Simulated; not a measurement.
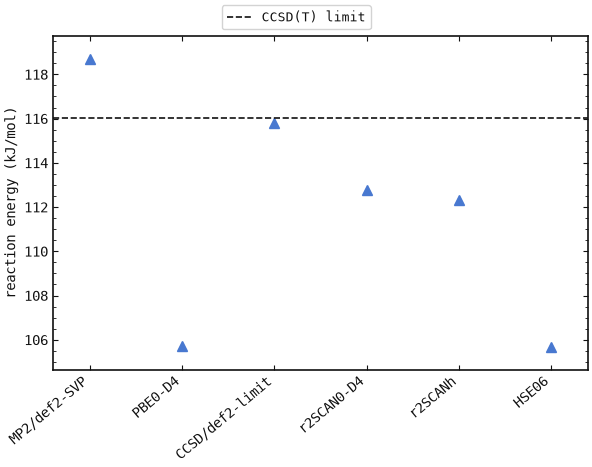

Electronic reaction energy of SbH₂SeF ([F][SbH][SeH]) + SiH₄Se ([SiH3][SeH]) → H₂Se₂ ([SeH][SeH]) + SiSbH₄F ([F][SbH][SiH3]) (SMILES in brackets) at several levels (functionals in def2-TZVPP unless a basis is named), isolated molecules at PBE0-D4 triple-zeta geometries, minima by their frequencies, no zero-point or thermal terms. The line is frozen-core CCSD(T) at the basis limit (MP2 extrapolated from triple and quadruple zeta, plus CCSD(T) less MP2 in a smaller set). No dispersion term is added to r2SCANh and HSE06. The distance of MP2/def2-SVP to the limit includes basis error. Core potentials past Kr. The limit lies 6.5 kJ/mol from CCSD(T)/def2-TZVPP, so the line itself is uncertain by a part of that.

Question: Which level comes closest to the line (CCSD(T) limit), and which misses most?

Answer: Closest CCSD/def2-limit (115.8 kJ/mol), against 116.0 kJ/mol; farthest HSE06 (105.7 kJ/mol).

Question: What range do the values span, the line included?

Answer: From 105.7 kJ/mol (HSE06) to 118.7 kJ/mol (MP2/def2-SVP).

Caveats: no scalar relativity up to krypton; outer-core shells are correlated without core-valence functions, which makes the correlated values less sure; spin-orbit coupling is left out, and with Sb it can shift these values.
